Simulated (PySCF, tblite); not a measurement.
**C₃H₁₂OSeSi₃: geometry, infrared bands and NMR shifts**

Wanted: the infrared bands and NMR shifts of C₃H₁₂OSeSi₃ (`CC(=O)[SiH2][C@H]([SiH3])[Se][SiH3]`), by calculation.

Programs: tblite 0.8.0 and PySCF 2.14.0, with density-fitted response routines of our own. Each step states its level of theory. These are calculated values for one molecule in the gas phase, unless marked as measured. Atoms are numbered from 0 throughout.

## 1. The starting structure

20 atoms, charge 0, multiplicity 1; geometry from: force field or distance geometry start.

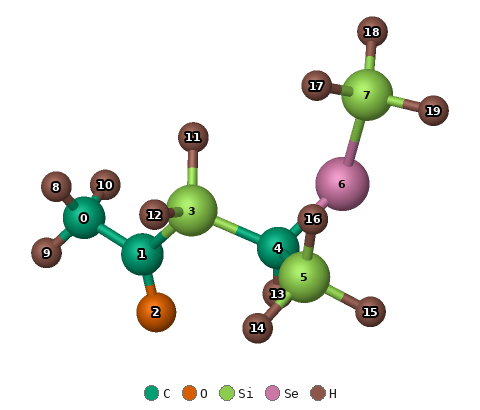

The starting geometry (carbon teal, oxygen orange, silicon green, selenium pink, hydrogen brown), atoms numbered.

## 2. Relaxing the molecule with GFN2-xTB

Job settings and geometry (Å):

```
{"job": {"kind": "relax", "xc": "GFN2-xTB", "basis": "xTB"}, "charge": 0, "multiplicity": 1}
C     -3.338800     1.154700     0.671100
C     -2.463000     0.222300    -0.081500
O     -2.888800    -0.355600    -1.071600
Si    -0.742700    -0.042000     0.533600
C      0.311400    -0.606900    -0.882400
Si     1.242100    -2.168700    -0.556100
Se     1.466300     0.867400    -1.430900
Si     3.206800     1.204000    -0.006200
H     -3.164800     1.073200     1.770000
H     -4.430400     0.981800     0.477300
H     -3.105200     2.174700     0.313800
H     -0.289300     1.262900     1.075400
H     -0.767800    -0.982200     1.664200
H     -0.378300    -0.792500    -1.747200
H      0.353000    -3.288300    -0.220100
H      1.898100    -2.533600    -1.828400
H      2.263700    -1.967100     0.471800
H      2.983300     0.607500     1.302500
H      3.450100     2.646200     0.159200
H      4.389200     0.552800    -0.617500
```

Started as:

```bash
OMP_NUM_THREADS=1 python probes_run.py task.json out
```

This one command runs all jobs of the session in turn.

What it wrote:

```text
step      E/eV     max force
  0    -678.68318    2.204
  1    -678.83531    1.714
  2    -678.88575    0.975
  3    -678.91358    0.402
  4    -678.93965    0.455
  5    -678.95344    0.378
  6    -678.96399    0.261
  7    -678.97236    0.218
  8    -678.98137    0.334
  9    -678.98844    0.306
 10    -678.99368    0.181
 11    -678.99794    0.189
 12    -679.00166    0.192
 13    -679.00500    0.178
 14    -679.00837    0.161
 15    -679.01189    0.152
 16    -679.01522    0.157
 17    -679.01773    0.119
 18    -679.01932    0.091
 19    -679.02062    0.099
 20    -679.02208    0.109
 21    -679.02349    0.096
 22    -679.02467    0.084
 23    -679.02572    0.075
 24    -679.02679    0.093
 25    -679.02781    0.096
 26    -679.02864    0.060
 27    -679.02936    0.061
 28    -679.03019    0.096
 29    -679.03123    0.118
 30    -679.03227    0.103
 31    -679.03308    0.066
 32    -679.03374    0.061
 33    -679.03449    0.080
 34    -679.03540    0.103
 35    -679.03637    0.102
 36    -679.03718    0.078
 37    -679.03782    0.064
 38    -679.03853    0.077
 39    -679.03950    0.105
 40    -679.04067    0.118
 41    -679.04175    0.098
 42    -679.04249    0.071
 43    -679.04300    0.057
 44    -679.04352    0.075
 45    -679.04420    0.077
 46    -679.04495    0.066
 47    -679.04565    0.069
 48    -679.04623    0.055
 49    -679.04672    0.043
 50    -679.04715    0.047
 51    -679.04751    0.050
 52    -679.04783    0.042
 53    -679.04821    0.048
 54    -679.04868    0.051
 55    -679.04915    0.049
 56    -679.04957    0.052
 57    -679.04999    0.053
 58    -679.05050    0.056
 59    -679.05110    0.056
 60    -679.05165    0.046
 61    -679.05205    0.036
 62    -679.05239    0.038
 63    -679.05273    0.042
 64    -679.05305    0.053
 65    -679.05333    0.049
 66    -679.05359    0.045
 67    -679.05388    0.036
 68    -679.05409    0.036
 69    -679.05429    0.029
 70    -679.05442    0.026
 71    -679.05457    0.027
 72    -679.05476    0.033
 73    -679.05499    0.043
 74    -679.05526    0.054
 75    -679.05555    0.059
 76    -679.05587    0.052
 77    -679.05615    0.036
 78    -679.05633    0.024
 79    -679.05645    0.028
 80    -679.05659    0.041
 81    -679.05674    0.033
 82    -679.05689    0.047
 83    -679.05701    0.027
 84    -679.05709    0.022
 85    -679.05718    0.023
 86    -679.05731    0.028
 87    -679.05743    0.027
 88    -679.05752    0.019
 89    -679.05760    0.022
 90    -679.05771    0.028
 91    -679.05790    0.040
 92    -679.05819    0.047
 93    -679.05859    0.054
 94    -679.05901    0.050
 95    -679.05937    0.033
 96    -679.05965    0.032
 97    -679.05989    0.039
 98    -679.06015    0.050
 99    -679.06058    0.079
100    -679.06152    0.093
101    -679.06269    0.092
102    -679.06353    0.059
103    -679.06408    0.076
104    -679.06446    0.065
105    -679.06475    0.040
106    -679.06540    0.060
107    -679.06596    0.121
108    -679.06721    0.106
109    -679.06838    0.174
110    -679.06932    0.133
111    -679.07026    0.083
112    -679.07105    0.167
113    -679.06833    0.393
114    -679.07317    0.102
115    -679.07413    0.078
116    -679.07525    0.288
117    -679.07691    0.066
118    -679.07775    0.065
119    -679.07929    0.313
120    -679.08213    0.076
121    -679.08366    0.077
122    -679.08136    0.603
123    -679.08816    0.116
124    -679.09001    0.080
125    -679.09069    0.425
126    -679.09396    0.144
127    -679.09497    0.099
128    -679.09658    0.333
129    -679.09857    0.068
130    -679.09996    0.059
131    -679.10290    0.104
132    -679.10380    0.097
133    -679.10494    0.100
134    -679.10643    0.083
135    -679.10743    0.072
136    -679.10803    0.063
137    -679.10862    0.068
138    -679.10964    0.088
139    -679.11059    0.054
140    -679.11120    0.048
141    -679.11211    0.068
142    -679.11288    0.072
143    -679.11378    0.078
144    -679.11480    0.085
145    -679.11599    0.056
146    -679.11686    0.136
147    -679.11752    0.107
148    -679.11830    0.107
149    -679.11995    0.142
150    -679.12104    0.114
151    -679.12233    0.095
152    -679.12333    0.058
153    -679.12419    0.072
154    -679.12500    0.080
155    -679.12581    0.073
156    -679.12682    0.064
157    -679.12770    0.088
158    -679.12861    0.071
159    -679.12959    0.090
160    -679.13073    0.081
161    -679.13156    0.126
162    -679.13243    0.063
163    -679.13316    0.108
164    -679.13402    0.058
165    -679.13465    0.061
166    -679.13521    0.044
167    -679.13551    0.039
168    -679.13574    0.038
169    -679.13597    0.040
170    -679.13632    0.061
171    -679.13675    0.062
172    -679.13713    0.049
173    -679.13738    0.038
174    -679.13762    0.028
175    -679.13783    0.034
176    -679.13799    0.028
177    -679.13814    0.034
178    -679.13834    0.033
179    -679.13862    0.044
180    -679.13896    0.044
181    -679.13935    0.057
182    -679.13972    0.047
183    -679.14013    0.046
184    -679.14054    0.036
185    -679.14101    0.047
186    -679.14144    0.048
187    -679.14189    0.053
188    -679.14236    0.050
189    -679.14303    0.074
190    -679.14390    0.068
191    -679.14518    0.088
192    -679.14660    0.093
193    -679.14812    0.130
194    -679.14957    0.113
195    -679.15119    0.066
196    -679.15210    0.057
197    -679.15286    0.056
198    -679.15366    0.072
199    -679.15465    0.082
200    -679.15596    0.067
201    -679.15745    0.061
202    -679.15868    0.064
203    -679.15944    0.051
204    -679.15984    0.044
205    -679.15999    0.053
206    -679.16034    0.039
207    -679.16064    0.043
208    -679.16099    0.038
209    -679.16148    0.038
210    -679.16194    0.046
211    -679.16237    0.052
212    -679.16276    0.066
213    -679.16320    0.064
214    -679.16381    0.068
215    -679.16465    0.060
216    -679.16583    0.093
217    -679.16739    0.102
218    -679.16935    0.110
219    -679.17140    0.247
220    -679.17373    0.126
221    -679.17616    0.162
222    -679.17851    0.100
223    -679.17968    0.098
224    -679.18071    0.119
225    -679.18144    0.075
226    -679.18222    0.115
227    -679.18332    0.100
228    -679.18471    0.065
229    -679.18551    0.055
230    -679.18603    0.048
231    -679.18652    0.048
232    -679.18726    0.051
233    -679.18807    0.054
234    -679.18884    0.049
235    -679.18947    0.056
236    -679.19019    0.054
237    -679.19122    0.077
238    -679.19284    0.103
239    -679.19456    0.130
240    -679.19606    0.115
241    -679.19710    0.131
242    -679.19847    0.089
243    -679.19977    0.088
244    -679.20125    0.074
245    -679.20206    0.047
246    -679.20246    0.054
247    -679.20276    0.054
248    -679.20304    0.045
249    -679.20324    0.029
250    -679.20339    0.021
251    -679.20352    0.022
252    -679.20361    0.016
253    -679.20366    0.014
254    -679.20370    0.014
255    -679.20374    0.015
256    -679.20380    0.018
257    -679.20385    0.017
258    -679.20392    0.017
259    -679.20399    0.019
260    -679.20406    0.021
261    -679.20412    0.027
262    -679.20419    0.022
263    -679.20426    0.021
264    -679.20437    0.026
265    -679.20451    0.032
266    -679.20470    0.047
267    -679.20497    0.065
268    -679.20528    0.061
269    -679.20557    0.059
270    -679.20581    0.038
271    -679.20603    0.028
272    -679.20617    0.030
273    -679.20632    0.027
274    -679.20649    0.023
275    -679.20658    0.013
276    -679.20663    0.013
277    -679.20666    0.013
278    -679.20669    0.010
```

Along the way: (not every step is listed)

```
step  energy from step 0 (eV)  largest force (eV/Å)
   0                   0.0000                2.2041
   1                  -0.1521                1.7145
   2                  -0.2026                0.9749
   3                  -0.2304                0.4023
   4                  -0.2565                0.4546
   5                  -0.2703                0.3782
   6                  -0.2808                0.2612
   7                  -0.2892                0.2181
   8                  -0.2982                0.3339
  34                  -0.3522                0.1025
  60                  -0.3685                0.0459
  86                  -0.3741                0.0277
 112                  -0.3879                0.1671
 138                  -0.4265                0.0880
 164                  -0.4508                0.0583
 190                  -0.4607                0.0677
 216                  -0.4827                0.0928
 242                  -0.5153                0.0887
 268                  -0.5221                0.0605
 273                  -0.5231                0.0274
 274                  -0.5233                0.0233
 275                  -0.5234                0.0131
 276                  -0.5235                0.0125
 277                  -0.5235                0.0130
 278                  -0.5235                0.0097
```

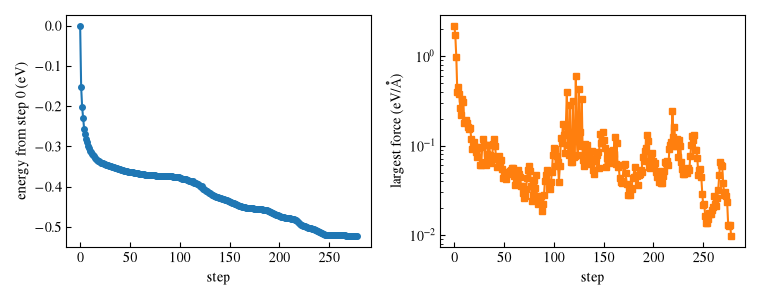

Energy and force, step by step.

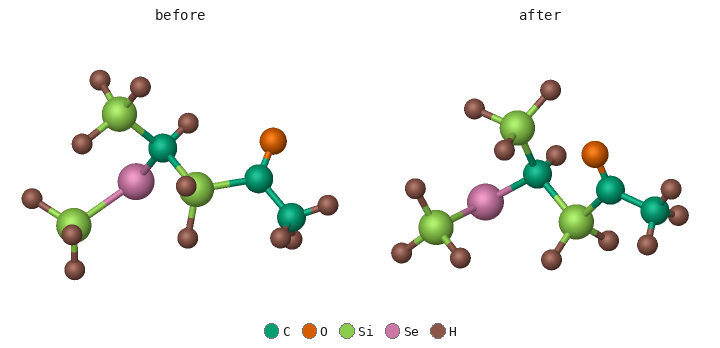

The geometry before (left) and after (right).

Close pairs (by a distance rule), those that changed most:

```
   bond  before (Å)  after (Å)  change (Å)
 C4–Si5       1.847      1.930      +0.083
 C1–Si3       1.846      1.921      +0.075
 C4–Se6       1.951      1.998      +0.046
 Si3–C4       1.853      1.890      +0.036
  C0–H9       1.122      1.088      -0.034
  C0–H8       1.116      1.088      -0.028
 C4–H13       1.122      1.094      -0.027
Si7–H19       1.482      1.460      -0.022
```

The end geometry stands in the next job.

## 3. Infrared spectrum with GFN2-xTB

Job settings and geometry (Å):

```
{"job": {"kind": "ir", "xc": "GFN2-xTB", "basis": "xTB"}, "charge": 0, "multiplicity": 1}
C     -3.275192     0.273234     0.997601
C     -1.976913    -0.180256     0.402949
O     -1.732650    -1.353581     0.213355
Si    -0.646510     1.133410    -0.039411
C      0.454965     0.166985    -1.232905
Si     0.632294    -1.730900    -0.928547
Se     2.208632     1.105644    -1.418138
Si     3.326122     0.519567     0.457152
H     -3.063987     0.791921     1.930288
H     -3.946544    -0.562699     1.182778
H     -3.744663     0.986462     0.324145
H     -1.293155     2.310876    -0.624215
H      0.010410     1.500164     1.219420
H      0.045224     0.281705    -2.241256
H     -0.409578    -2.445046    -1.651636
H      1.909492    -2.085581    -1.574376
H      0.789254    -1.993306     0.498724
H      2.528941     0.844444     1.639882
H      4.523237     1.350077     0.392606
H      3.655471    -0.902442     0.448547
```

What it wrote:

```text
mode    cm-1     km/mol
  1      24.4      0.72
  2      42.4      2.51
  3      65.8      1.54
  4      86.7     18.63
  5      89.4      2.38
  6     110.3      1.25
  7     115.1      0.36
  8     141.4      3.17
  9     169.8      0.77
 10     223.4      1.58
 11     262.0      2.45
 12     340.9      4.81
 13     349.5      6.80
 14     381.5     14.32
 15     425.7     15.88
 16     445.9     28.49
 17     493.1     27.44
 18     509.3     12.69
 19     524.6     33.90
 20     545.9     25.87
 21     563.3     51.69
 22     591.7     98.58
 23     623.9     65.24
 24     663.7     47.28
 25     707.0     33.42
 26     736.6    516.76
 27     748.3     40.86
 28     758.7    441.24
 29     775.7    263.46
 30     783.3    194.25
 31     818.2    452.42
 32     843.2     50.97
 33     877.3    126.49
 34     949.6      2.84
 35     975.6      4.17
 36    1064.3     48.65
 37    1095.6      3.55
 38    1151.3     75.74
 39    1358.7     34.55
 40    1447.7     12.71
 41    1450.8     15.56
 42    1715.3    175.80
 43    2172.3    297.58
 44    2232.7    220.21
 45    2254.1    135.77
 46    2258.7    283.29
 47    2281.2    169.08
 48    2288.4    250.33
 49    2304.0    279.39
 50    2330.2    309.23
 51    2907.7     19.86
 52    3023.8      7.50
 53    3029.2      3.07
 54    3036.7     18.43
```

Which atoms move in the most intense modes:

```
cm⁻¹  km/mol                                   atoms
 737   516.8  H18 16 %, H16 13 %, H14 13 %, H17 11 %
 759   441.2            H18 21 %, H19 17 %, H12 11 %
 776   263.5  H11 32 %, H12 31 %, H17 15 %, H18 12 %
 818   452.4   H16 26 %, C4 17 %, H15 17 %, H14 16 %
2172   297.6                                H15 94 %
2259   283.3                      H17 79 %, H12 15 %
2304   279.4                                H18 92 %
2330   309.2                                H14 88 %
```

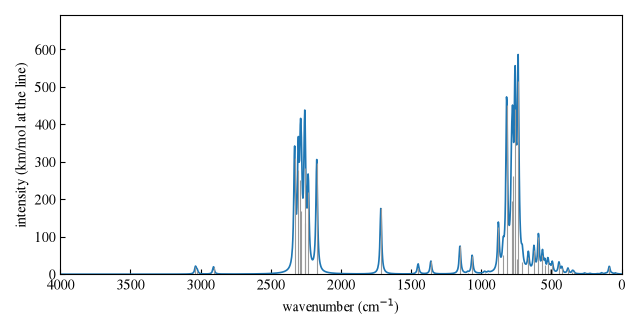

The infrared spectrum from these modes, unscaled. Lines are broadened to a width of 14 cm⁻¹ (Lorentzian).

## 4. NMR shieldings: PBE0/pcSseg-1

Settings changed since step 3:

```diff
@@ -1,2 +1,2 @@
-{"job": {"kind": "ir", "xc": "GFN2-xTB", "basis": "xTB"}, "charge": 0, "multiplicity": 1}
+{"job": {"kind": "nmr", "xc": "PBE0", "basis": "pcSseg-1"}, "charge": 0, "multiplicity": 1}
 C     -3.275192     0.273234     0.997601
```

Method: GIAO PBE0/pcSseg-1 NMR shielding, non-relativistic, gas phase.

What it wrote:

```text
coarse grid: 76952 points
cycle   1  E = -3465.4766097776  dE = -4.349e-01  |g| = 9.884e-01  |ddm| = 4.185e+00
cycle   2  E = -3465.0706006157  dE =  4.060e-01  |g| = 1.645e+00  |ddm| = 2.096e+00
cycle   3  E = -3465.5761952984  dE = -5.056e-01  |g| = 3.722e-01  |ddm| = 1.825e+00
cycle   4  E = -3465.6005699339  dE = -2.437e-02  |g| = 7.396e-02  |ddm| = 2.865e-01
cycle   5  E = -3465.6013781697  dE = -8.082e-04  |g| = 3.076e-02  |ddm| = 8.120e-02
cycle   6  E = -3465.6016204215  dE = -2.423e-04  |g| = 1.003e-02  |ddm| = 3.822e-02
cycle   7  E = -3465.6016464126  dE = -2.599e-05  |g| = 2.512e-03  |ddm| = 1.115e-02
cycle   8  E = -3465.6016477675  dE = -1.355e-06  |g| = 4.723e-04  |ddm| = 2.461e-03
final grid: 158152 points
cycle   9  E = -3465.6016866253  dE =  2.254e-08  |g| = 8.849e-04  |ddm| = 2.451e-03
cycle  10  E = -3465.6016861217  dE =  5.036e-07  |g| = 1.879e-03  |ddm| = 1.905e-03
cycle  11  E = -3465.6016867696  dE = -6.479e-07  |g| = 6.997e-05  |ddm| = 1.313e-03
cycle  12  E = -3465.6016867704  dE = -7.913e-10  |g| = 1.235e-05  |ddm| = 6.378e-05
converged SCF energy = -3465.6016867704

GIAO shielding tensors (ppm)
atom      isotropic    diamagn.    paramagn.     s11        s22        s33       span
  0 C      146.996     252.231    -105.235    112.214    136.933    191.842     79.628
  1 C      -62.581     259.148    -321.730   -186.761   -107.657    106.675    293.435
  2 O     -473.464     405.276    -878.739  -1264.815   -491.832    336.256   1601.070
  3 Si     409.896     883.872    -473.975    362.356    389.715    477.617    115.261
  4 C      193.643     258.330     -64.686    179.399    187.497    214.033     34.634
  5 Si     403.089     880.025    -476.936    342.951    403.273    463.042    120.091
  6 Se    1973.396    2999.946   -1026.549   1631.677   1717.710   2570.802    939.125
  7 Si     418.516     879.831    -461.315    378.363    415.996    461.188     82.825
  8 H       29.228      29.257      -0.029     26.538     29.270     31.875      5.337
  9 H       29.355      27.795       1.560     26.118     27.309     34.637      8.520
 10 H       29.171      28.819       0.352     26.249     29.523     31.742      5.493
 11 H       27.185      31.508      -4.323     22.926     25.839     32.790      9.864
 12 H       27.266      31.985      -4.719     22.744     27.991     31.064      8.320
 13 H       30.927      32.854      -1.927     24.449     28.581     39.749     15.300
 14 H       26.761      30.429      -3.668     22.698     24.588     32.998     10.300
 15 H       27.380      30.537      -3.157     23.109     27.340     31.693      8.584
 16 H       27.302      31.393      -4.091     24.699     25.613     31.595      6.896
 17 H       27.070      29.936      -2.865     22.608     26.015     32.587      9.979
 18 H       27.374      28.391      -1.017     23.314     24.544     34.264     10.951
 19 H       26.947      29.060      -2.113     22.411     25.282     33.147     10.736
```

It took 72 s on 1 thread of Arm Neoverse V2, shared host; peak memory 1.2 GiB.

Shifts follow as δ = σ(reference) − σ, with reference shieldings (ppm) from runs at the same level and on the same kind of geometry: 1H TMS 31.72, 13C TMS 186.9, 29Si TMS 349.2, 17O H2O 336.1, 77Se Me2Se 1758. The references are single molecules in the gas phase, so shifts against H2O, NH3, PH3, H3PO4 or CFCl3 are not on the usual liquid scales and can be off by tens of ppm. Atoms listed in one row are averaged.

```
        atoms                                  environment  σ (ppm)  δ (ppm)
           C1                              carbonyl carbon    -62.6    249.5
           C0                methyl carbon α to a carbonyl    147.0     39.9
           C4                 sp3 CH bonded to Se and 2 Si    193.6     -6.7
H17, H18, H19           hydrogen on a silicon bonded to Se    27.13     4.59
H14, H15, H16            hydrogen on a silicon bonded to C    27.15     4.57
          H11          hydrogen on a silicon bonded to 2 C    27.18     4.53
          H12          hydrogen on a silicon bonded to 2 C    27.27     4.45
  H8, H9, H10  hydrogen on a methyl carbon α to a carbonyl    29.25     2.47
          H13  hydrogen on an sp3 CH bonded to Se and 2 Si    30.93     0.79
           O2                              carbonyl oxygen   -473.5    809.5
          Si5                     silicon bonded to C, 3 H    403.1    -53.9
          Si3                   silicon bonded to 2 C, 2 H    409.9    -60.7
          Si7                    silicon bonded to Se, 3 H    418.5    -69.4
          Se6                     selenium bonded to C, Si     1973     -215
```

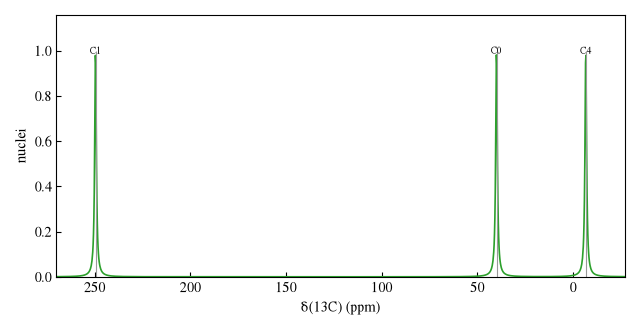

13C lines at the computed shifts, without couplings. Lines are broadened to a width of 1 ppm (Lorentzian).

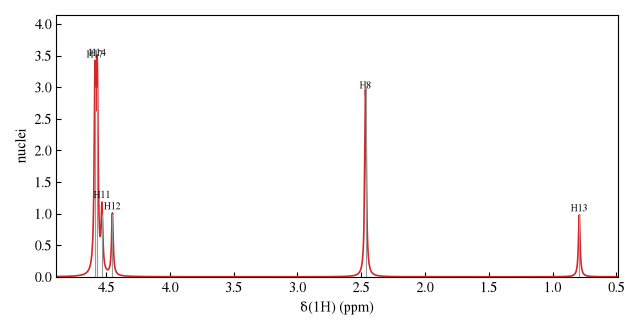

1H lines at the computed shifts, without couplings. Lines are broadened to a width of 0.02 ppm (Lorentzian).

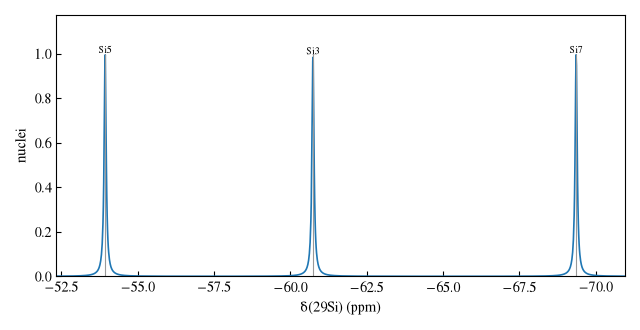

29Si lines at the computed shifts, without couplings. Lines are broadened to a width of 0.08 ppm (Lorentzian).

Charges from the same density, by scheme (e):

```
atoms  Mulliken    IAO  Hirshfeld  ESP fit
   C0     -0.24  -0.47      -0.12    -0.55
   C1     -0.05   0.15       0.09     0.61
   O2     -0.37  -0.38      -0.17    -0.46
  Si3      0.67   0.69       0.31     0.10
   C4     -0.87  -0.75      -0.21    -0.51
  Si5      0.56   0.61       0.27     0.36
  Se6     -0.30  -0.09      -0.03    -0.16
  Si7      0.48   0.47       0.27     0.22
```

Hirshfeld charges:

C0 -0.12; C1 0.09; O2 -0.17; Si3 0.31; C4 -0.21; Si5 0.27; Se6 -0.03; Si7 0.27; H8 0.06; H9 0.05; H10 0.06; H11 -0.07; H12 -0.07; H13 0.04; H14 -0.08; H15 -0.10; H16 -0.08; H17 -0.07; H18 -0.07; H19 -0.07

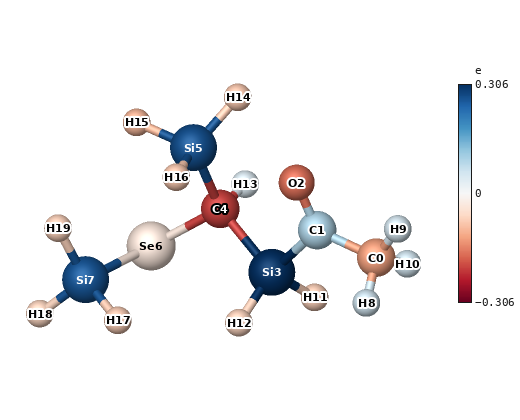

Hirshfeld charges, as colours on the atoms.

Mayer bond orders: C0–C1 1.00, C1–O2 1.88, C1–Si3 0.79, Si3–C4 0.86, C4–Si5 0.79, C4–Se6 0.99, Se6–Si7 0.97.

## 5. What came out

```
                                                              quantity                                   value
                             strongest single infrared mode (GFN2-xTB)                    737 cm⁻¹, 517 km/mol
                                          zero-point energy (GFN2-xTB)                           80.3 kcal/mol
                                13C shifts against TMS (PBE0/pcSseg-1)                   249.5, 39.9, -6.7 ppm
1H shifts against TMS (PBE0/pcSseg-1, means over atoms taken as alike)  4.59, 4.57, 4.53, 4.45, 2.47, 0.79 ppm
                                17O shifts against H2O (PBE0/pcSseg-1)                               809.5 ppm
                               29Si shifts against TMS (PBE0/pcSseg-1)                 -53.9, -60.7, -69.4 ppm
                             77Se shifts against Me2Se (PBE0/pcSseg-1)                                -215 ppm
```

Over 278 steps the energy fell by 0.524 eV; of the close pairs, C4–Si5 changed most, 1.847 to 1.930 Å. No mode is imaginary among the 54: a minimum at this level. The strongest single mode, at 737 cm⁻¹, has its largest shares on H18, H16, H14 and H17 (the list is cut at 4 atoms). Unscaled tight-binding wavenumbers are off by several per cent, some by more. Its intensities can rank the bands wrongly. At PBE0/pcSseg-1: The largest span, 1601 ppm, is at O2, where the paramagnetic term is -879 ppm. Spin-orbit coupling is left out, which matters for shieldings and couplings at and beside the heavy atoms.
